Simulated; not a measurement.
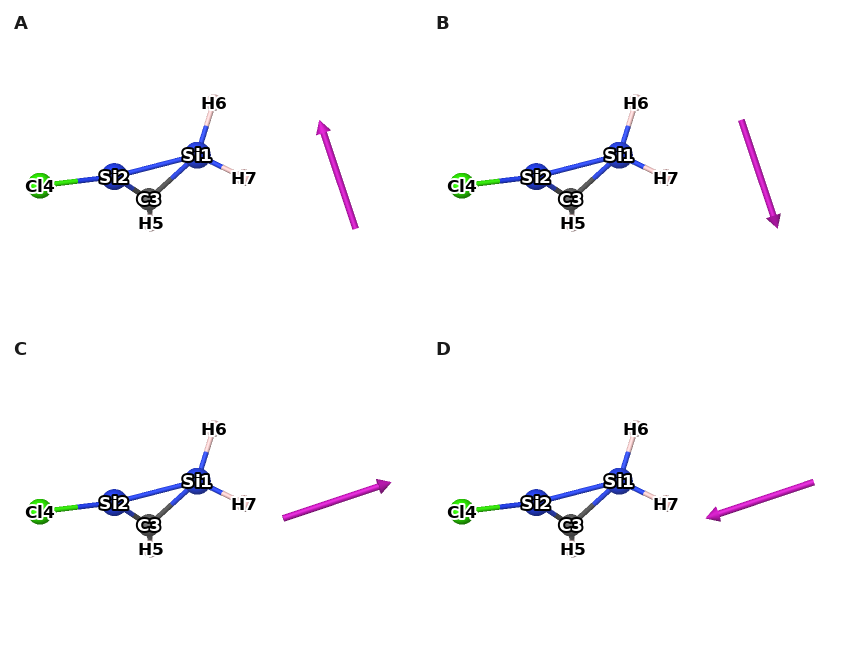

The same molecule four times, each with an arrow. The computed structure is the end point of a PBE0-D4/def2-TZVP optimisation. No frequency run is at hand to confirm it as a minimum. Properties computed with RKS PBE0-D4/def2-TZVP.

**Which arrow points along the dipole moment, from the negative to the positive end?**

C. The dipole moment is 0.31 D; it points from the side of Cl4 to the side of H6, H7 (the outermost atoms at the two ends).

Cost: the PBE0-D4/def2-TZVP run behind this (7 atoms in its input) needed 25 s on 2 threads of Arm Neoverse V2. The host was shared, and the program was a development build.
